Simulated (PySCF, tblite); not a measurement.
# C5H11BO: geometry, infrared bands and NMR shifts

Wanted: the infrared bands and NMR shifts of C5H11BO (`[BH3-][O+](C)CC1C=C1`), by calculation.

The runs use tblite 0.8.0 and PySCF 2.14.0, with density-fitted response routines of our own; the level of theory stands in each step. All values are computed, except where a source is named. Atoms are numbered from 0 throughout.

## Step 1: The starting structure

18 atoms, charge 0, multiplicity 1; geometry from: force field or distance geometry start.

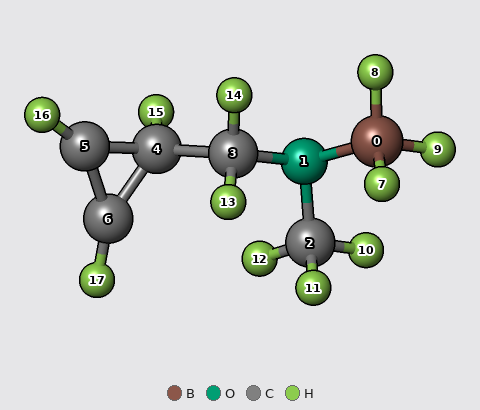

The starting geometry (boron brown, oxygen teal, carbon grey, hydrogen green), atoms numbered; sticks join atoms by distance.

## Step 2: Relaxing the molecule with GFN2-xTB

What the job is given:

```
{"job": {"kind": "relax", "xc": "GFN2-xTB", "basis": "xTB"}, "charge": 0, "multiplicity": 1}
B     -2.131800    -0.788900     0.027000
O     -0.888100    -0.111800    -0.466400
C     -1.014300     1.288200    -0.273700
C      0.231600    -0.586200     0.294300
C      1.552200    -0.259000    -0.400800
C      2.687800    -0.615400     0.324800
C      2.302900     0.779600     0.170000
H     -2.310100    -0.595800     1.200600
H     -2.078300    -1.964100    -0.172500
H     -3.091700    -0.383600    -0.572400
H     -1.891700     1.681000    -0.861700
H     -1.153200     1.581500     0.794600
H     -0.145200     1.827800    -0.676400
H      0.222600    -0.219700     1.355500
H      0.213400    -1.700400     0.368300
H      1.652700    -0.386900    -1.493300
H      3.366900    -1.365200     0.723800
H      2.465900     1.825000     0.366800
```

On the command line:

```bash
$ OMP_NUM_THREADS=1 python probes_run.py task.json out
```

One launch serves the whole session: the jobs run in the order shown.

Log:

```text
step      E/eV     max force
  0    -583.56365    6.302
  1    -584.64041    1.622
  2    -584.81407    2.256
  3    -584.90512    1.699
  4    -584.96873    0.624
  5    -585.00819    0.597
  6    -585.04011    0.499
  7    -585.05549    0.300
  8    -585.06803    0.272
  9    -585.07909    0.305
 10    -585.08885    0.267
 11    -585.09512    0.186
 12    -585.09884    0.166
 13    -585.10174    0.143
 14    -585.10487    0.149
 15    -585.10785    0.136
 16    -585.11016    0.124
 17    -585.11177    0.092
 18    -585.11296    0.098
 19    -585.11402    0.090
 20    -585.11506    0.121
 21    -585.11598    0.105
 22    -585.11665    0.059
 23    -585.11708    0.050
 24    -585.11739    0.052
 25    -585.11766    0.045
 26    -585.11792    0.039
 27    -585.11815    0.035
 28    -585.11838    0.037
 29    -585.11861    0.042
 30    -585.11887    0.039
 31    -585.11916    0.045
 32    -585.11945    0.043
 33    -585.11972    0.039
 34    -585.11990    0.030
 35    -585.12003    0.029
 36    -585.12016    0.031
 37    -585.12032    0.038
 38    -585.12055    0.036
 39    -585.12078    0.041
 40    -585.12099    0.036
 41    -585.12117    0.032
 42    -585.12135    0.039
 43    -585.12152    0.032
 44    -585.12163    0.020
 45    -585.12169    0.020
 46    -585.12173    0.023
 47    -585.12178    0.022
 48    -585.12184    0.016
 49    -585.12188    0.018
 50    -585.12191    0.019
 51    -585.12195    0.019
 52    -585.12199    0.019
 53    -585.12207    0.025
 54    -585.12218    0.031
 55    -585.12233    0.038
 56    -585.12250    0.038
 57    -585.12264    0.022
 58    -585.12274    0.021
 59    -585.12283    0.021
 60    -585.12291    0.030
 61    -585.12300    0.025
 62    -585.12309    0.020
 63    -585.12317    0.022
 64    -585.12326    0.027
 65    -585.12336    0.027
 66    -585.12346    0.023
 67    -585.12356    0.021
 68    -585.12362    0.024
 69    -585.12368    0.026
 70    -585.12373    0.020
 71    -585.12377    0.015
 72    -585.12380    0.012
 73    -585.12382    0.010
```

Step by step: (not every step is listed)

```tsv
step	energy from step 0 (eV)	largest force (eV/Å)
0	0.0000	6.3024
1	-1.0768	1.6219
2	-1.2504	2.2563
3	-1.3415	1.6994
4	-1.4051	0.6239
5	-1.4445	0.5966
6	-1.4765	0.4992
7	-1.4918	0.2999
8	-1.5044	0.2725
14	-1.5412	0.1486
20	-1.5514	0.1205
26	-1.5543	0.0385
32	-1.5558	0.0431
38	-1.5569	0.0364
44	-1.5580	0.0198
50	-1.5583	0.0190
56	-1.5588	0.0376
62	-1.5594	0.0203
68	-1.5600	0.0236
69	-1.5600	0.0256
70	-1.5601	0.0199
71	-1.5601	0.0153
72	-1.5601	0.0117
73	-1.5602	0.0099
```

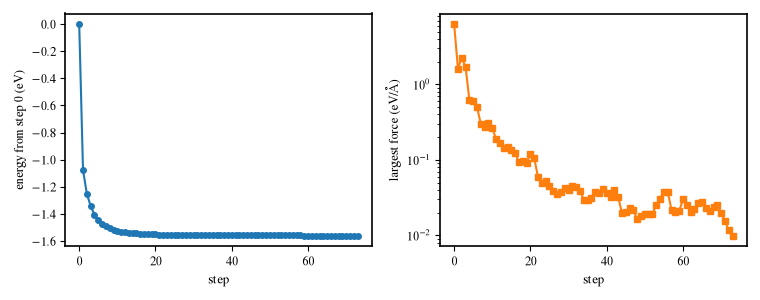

Energy and force, step by step.

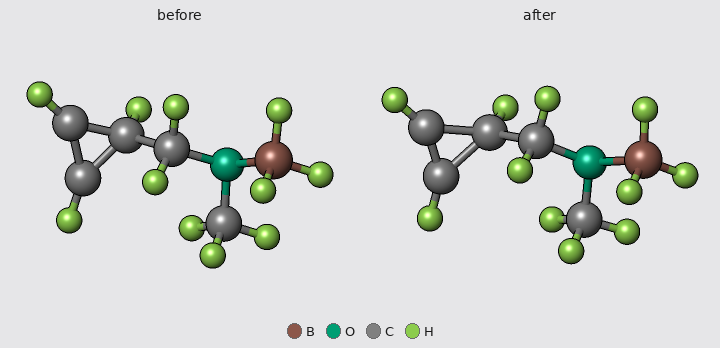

Before and after, at one scale.

Distances of close pairs at the start and the end, largest changes first:

```tsv
bond	before (Å)	after (Å)	change (Å)
C5–C6	1.455	1.298	-0.157
B0–O1	1.500	1.654	+0.154
C4–C5	1.394	1.501	+0.107
C4–C6	1.403	1.503	+0.100
C2–H10	1.127	1.088	-0.039
C5–H16	1.087	1.061	-0.026
C3–H14	1.117	1.093	-0.024
C3–H13	1.123	1.099	-0.024
```

The next job starts from the end point, and lists it.

## Step 3: Infrared spectrum with GFN2-xTB

What the job is given:

```
{"job": {"kind": "ir", "xc": "GFN2-xTB", "basis": "xTB"}, "charge": 0, "multiplicity": 1}
B     -2.319010    -0.808534     0.092231
O     -0.903501    -0.122034    -0.418110
C     -0.948281     1.287286    -0.297029
C      0.222000    -0.693840     0.243107
C      1.534849    -0.269501    -0.387854
C      2.813894    -0.421239     0.381931
C      2.390598     0.797407     0.235154
H     -2.419181    -0.542785     1.250756
H     -2.175624    -1.966990    -0.119803
H     -3.147019    -0.301081    -0.588482
H     -1.831014     1.623041    -0.836493
H     -1.034050     1.590587     0.751839
H     -0.053432     1.728743    -0.740266
H      0.208682    -0.434812     1.311254
H      0.084957    -1.773824     0.147766
H      1.545825    -0.404243    -1.467409
H      3.519585    -1.122540     0.750830
H      2.501963     1.840674     0.398947
```

Log:

```text
mode    cm-1     km/mol
  1      73.1      8.99
  2      77.6      1.34
  3     154.1      4.59
  4     192.4      1.22
  5     209.4      2.21
  6     303.3      7.43
  7     336.6      2.39
  8     362.6      0.64
  9     402.0      6.32
 10     424.6     11.88
 11     573.1     56.92
 12     679.6      0.20
 13     744.2     30.19
 14     848.1      1.62
 15     876.6     15.70
 16     889.1     44.22
 17     916.2     12.80
 18     932.7     54.84
 19     950.2      5.32
 20     977.1     16.60
 21    1040.0      0.63
 22    1053.0      9.12
 23    1092.4     62.59
 24    1127.6      1.82
 25    1137.3    191.79
 26    1151.0     43.31
 27    1220.2      4.53
 28    1236.0     26.40
 29    1241.9     41.65
 30    1253.5     27.14
 31    1304.5      3.48
 32    1355.5      1.88
 33    1395.5      2.05
 34    1457.8      0.42
 35    1460.8      8.84
 36    1468.4     10.46
 37    1770.4      8.46
 38    2435.2    246.67
 39    2497.9    256.93
 40    2504.7    161.57
 41    2892.9     39.47
 42    2941.8     26.97
 43    2976.5      7.47
 44    2984.8     56.81
 45    2985.9     32.10
 46    3042.9      5.96
 47    3229.0      3.29
 48    3255.9      4.20
```

The strongest bands and the atoms that carry them (share of the mass-weighted mode):

```tsv
cm⁻¹	km/mol	atoms
573	56.9	O1 46 %, B0 13 %
933	54.8	C3 18 %, H17 17 %, H16 16 %, C2 13 %
1092	62.6	O1 36 %, C2 19 %, C3 17 %
1137	191.8	H7 25 %, H8 24 %, H9 18 %
2435	246.7	H7 92 %
2498	256.9	H8 67 %, H9 23 %
2505	161.6	H9 69 %, H8 26 %
2985	56.8	H15 89 %
```

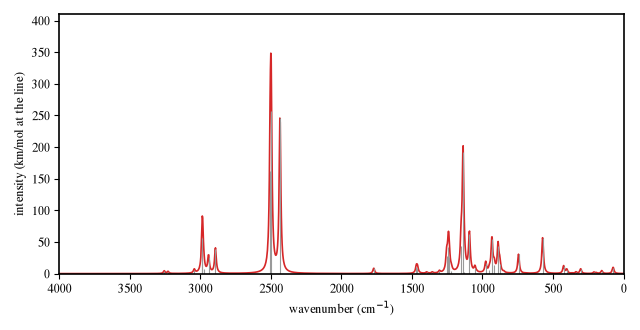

The infrared spectrum from these modes, unscaled. Lines are broadened to a width of 14 cm⁻¹ (Lorentzian).

## Step 4: NMR shieldings: PBE0/pcSseg-1

Settings changed since step 3:

```diff
@@ -1,2 +1,2 @@
-{"job": {"kind": "ir", "xc": "GFN2-xTB", "basis": "xTB"}, "charge": 0, "multiplicity": 1}
+{"job": {"kind": "nmr", "xc": "PBE0", "basis": "pcSseg-1"}, "charge": 0, "multiplicity": 1}
 B     -2.319010    -0.808534     0.092231
```

Method: GIAO PBE0/pcSseg-1 NMR shielding, non-relativistic, gas phase.

Log:

```text
coarse grid: 14424 points
cycle   1  E = -296.5870829975  dE =  8.936e-01  |g| = 4.059e-01  |ddm| = 3.542e+00
cycle   2  E = -296.5975232735  dE = -1.044e-02  |g| = 3.922e-01  |ddm| = 7.989e-01
cycle   3  E = -296.6314717522  dE = -3.395e-02  |g| = 9.528e-02  |ddm| = 3.795e-01
cycle   4  E = -296.6329087126  dE = -1.437e-03  |g| = 2.819e-02  |ddm| = 6.865e-02
cycle   5  E = -296.6330704094  dE = -1.617e-04  |g| = 5.291e-03  |ddm| = 2.520e-02
cycle   6  E = -296.6330761187  dE = -5.709e-06  |g| = 1.782e-03  |ddm| = 6.701e-03
final grid: 137552 points
cycle   7  E = -296.6877910518  dE = -4.612e-05  |g| = 1.364e-02  |ddm| = 3.644e-02
cycle   8  E = -296.6877584123  dE =  3.264e-05  |g| = 1.960e-02  |ddm| = 2.107e-02
cycle   9  E = -296.6878265691  dE = -6.816e-05  |g| = 1.806e-03  |ddm| = 1.214e-02
cycle  10  E = -296.6878273374  dE = -7.683e-07  |g| = 1.841e-04  |ddm| = 1.701e-03
cycle  11  E = -296.6878273419  dE = -4.554e-09  |g| = 1.153e-04  |ddm| = 2.584e-04
cycle  12  E = -296.6878273449  dE = -2.956e-09  |g| = 3.947e-05  |ddm| = 1.120e-04
cycle  13  E = -296.6878273452  dE = -3.588e-10  |g| = 1.051e-05  |ddm| = 3.551e-05
converged SCF energy = -296.6878273452

GIAO shielding tensors (ppm)
atom      isotropic    diamagn.    paramagn.     s11        s22        s33       span
  0 B       98.881     188.533     -89.652     65.906     76.027    154.711     88.805
  1 O      304.517     397.601     -93.084    273.062    296.288    344.202     71.140
  2 C      123.606     248.117    -124.511     89.118     99.319    182.382     93.264
  3 C       96.662     246.853    -150.191     61.354     85.302    143.330     81.977
  4 C      169.158     237.505     -68.347    121.638    137.518    248.318    126.680
  5 C       67.047     259.853    -192.807    -78.710     94.633    185.217    263.927
  6 C       60.056     254.372    -194.316    -84.480     83.179    181.470    265.950
  7 H       28.735      30.709      -1.974     24.506     26.966     34.733     10.226
  8 H       28.589      30.676      -2.086     25.544     25.857     34.367      8.823
  9 H       28.585      30.748      -2.163     25.381     26.092     34.281      8.900
 10 H       27.635      29.807      -2.173     23.649     25.978     33.277      9.627
 11 H       28.748      30.893      -2.145     25.398     27.021     33.824      8.425
 12 H       27.511      31.688      -4.178     22.596     27.033     32.902     10.305
 13 H       29.307      31.886      -2.579     25.463     30.476     31.982      6.519
 14 H       26.918      30.921      -4.003     21.498     28.631     30.626      9.128
 15 H       29.983      29.355       0.628     23.873     27.683     38.393     14.520
 16 H       24.451      32.955      -8.505     21.235     25.076     27.040      5.805
 17 H       24.133      31.724      -7.591     20.553     25.087     26.759      6.206
```

Wall time 38 s (1 thread of Arm Neoverse V1, shared host); peak memory 0.78 GiB.

The references, computed at this level on geometries of the same kind, shield at (ppm): 1H TMS 31.72, 13C TMS 186.9, 17O H2O 336.1, 11B BF3·OEt2 100.1. Their shielding less the atom's gives the shift. The references are single molecules in the gas phase, so shifts against H2O, NH3, PH3, H3PO4 or CFCl3 are not on the usual liquid scales and can be off by tens of ppm. Atoms listed in one row are averaged.

```tsv
atoms	environment	σ (ppm)	δ (ppm)	δ scaled to CDCl3
C5, C6	alkene CH	63.6	123.4	118.5
C3	sp3 CH2 bonded to O	96.7	90.3	86.2
C2	methyl carbon bonded to O	123.6	63.3	59.9
C4	three-membered-ring carbon	169.2	17.8	15.4
H16, H17	hydrogen on an alkene CH	24.29	7.43	7.11
H10, H11, H12	hydrogen on a methyl carbon bonded to O	27.96	3.75	3.64
H13, H14	hydrogen on an sp3 CH2 bonded to O	28.11	3.60	3.50
H7, H8, H9	hydrogen on a boron bonded to O	28.64	3.08	–
H15	hydrogen on a three-membered-ring carbon	29.98	1.73	1.74
B0	boron bonded to O, 3 H	98.9	1.2	–
O1	donor oxygen of a Lewis adduct	304.5	31.6	–
```

The scaled column applies a straight-line fit of computed shieldings to shifts measured in CDCl3 (root-mean-square error 0.16 ppm for H, 1.9 ppm for C).

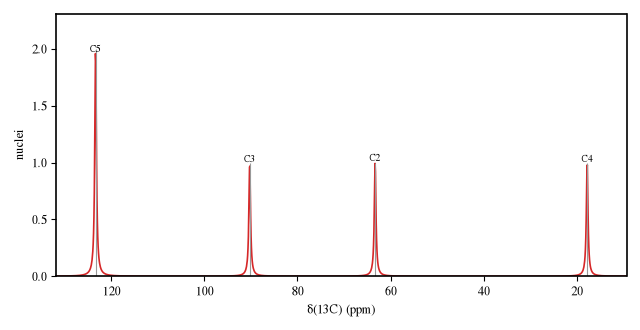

13C lines at the computed shifts, without couplings. Lines are broadened to a width of 0.42 ppm (Lorentzian).

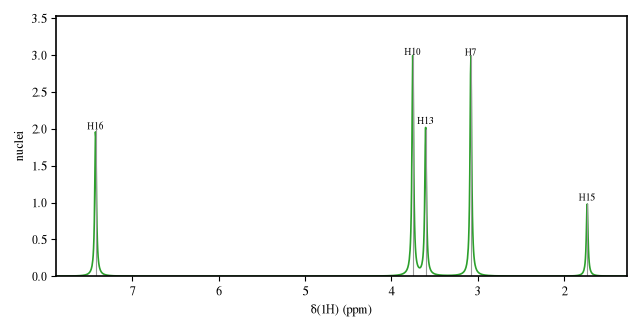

1H lines at the computed shifts, without couplings. Lines are broadened to a width of 0.02 ppm (Lorentzian).

The run also stored atomic charges by several schemes (e):

```tsv
atoms	Mulliken	IAO	Hirshfeld	ESP fit
B0	0.02	-0.31	-0.06	-0.03
O1	-0.52	-0.17	0.02	-0.05
C2	-0.03	-0.21	-0.02	-0.25
C3	0.13	-0.07	0.02	-0.15
C4	-0.25	-0.14	-0.05	0.09
C5, C6	-0.05	-0.15	-0.04	-0.24
```

Hirshfeld charges:

B0 -0.06; O1 0.02; C2 -0.02; C3 0.02; C4 -0.05; C5 -0.03; C6 -0.04; H7 -0.10; H8 -0.10; H9 -0.10; H10 0.07; H11 0.05; H12 0.05; H13 0.04; H14 0.06; H15 0.03; H16 0.08; H17 0.08

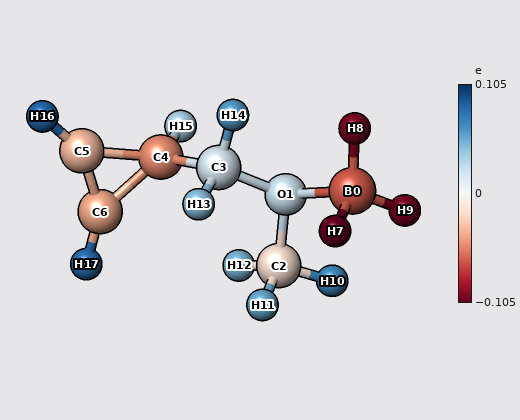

Hirshfeld charges, as colours on the atoms.

Mayer bond orders: B0–O1 0.45, O1–C2 0.85, O1–C3 0.80, C3–C4 1.00, C4–C5 0.93, C5–C6 1.74, C6–C4 0.92.

Ring of atoms C4, C5, C6: NICS(0) -29.8, NICS(1) -7.5, NICS(1)zz -15.9 ppm (means of both faces).

In rings of three or four atoms NICS is ruled by the nearby σ bonds, so it says little on aromaticity.

## Step 5: Results

```
                                                               quantity                             value
                              strongest single infrared mode (GFN2-xTB)             2498 cm⁻¹, 257 km/mol
                                           zero-point energy (GFN2-xTB)                     92.1 kcal/mol
13C shifts against TMS (PBE0/pcSseg-1, means over atoms taken as alike)       123.4, 90.3, 63.3, 17.8 ppm
 1H shifts against TMS (PBE0/pcSseg-1, means over atoms taken as alike)  7.43, 3.75, 3.60, 3.08, 1.73 ppm
                            11B shifts against BF3·OEt2 (PBE0/pcSseg-1)                           1.2 ppm
                                 17O shifts against H2O (PBE0/pcSseg-1)                          31.6 ppm
```

What this shows: The optimisation took 73 steps and gained 1.560 eV; among the close pairs (by a distance rule), C5–C6 changed most, from 1.455 to 1.298 Å. No mode is imaginary among the 48: a minimum at this level. The strongest single mode, at 2498 cm⁻¹, moves mainly H8. Unscaled tight-binding wavenumbers are off by several per cent, some by more. Its intensities can rank the bands wrongly. The most deshielded carbon is C5, C6 (mean) (alkene CH), at 123.4 ppm: an sp2 carbon of a C=C bond. H16, H17 (mean) (hydrogen on an alkene CH) lies farthest downfield among hydrogen, at 7.43 ppm; attached to an sp2 carbon and in the plane of the double bond. At PBE0/pcSseg-1: The largest span, 265 ppm, is at C5, C6, where the paramagnetic term is -194 ppm.
